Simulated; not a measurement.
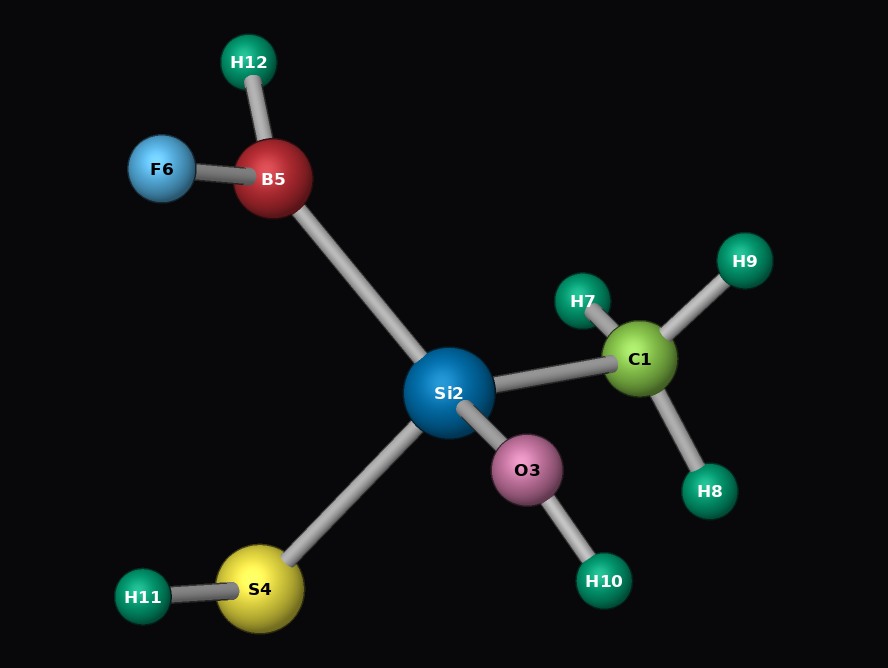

The questions are on Mulliken charges. Computed geometry: PBE-D4/def2-SVP optimisation. No frequency run is at hand to confirm it as a minimum. Method: RKS PBE-D4/def2-SVP.

### Which atom carries the highest charge (most positive or least negative)?

Si2 (0.40 e).

### And the lowest?

O3 (−0.34 e).

List the Mulliken charges.

| atom | value (e) |
| --- | --- |
| C1 | −0.27 |
| Si2 | 0.40 |
| O3 | −0.34 |
| S4 | −0.27 |
| B5 | 0.08 |
| F6 | −0.05 |
| H7 | 0.08 |
| H8 | 0.07 |
| H9 | 0.07 |
| H10 | 0.18 |
| H11 | 0.10 |
| H12 | −0.05 |

Mulliken values depend strongly on the basis set and can even reverse the polarity of a bond.

Run time: the run behind this (12 atoms in its input) took 2.6 min of wall time on 2 threads of AMD EPYC 7R13. The host was shared, so the time is rough. The program was a development build.
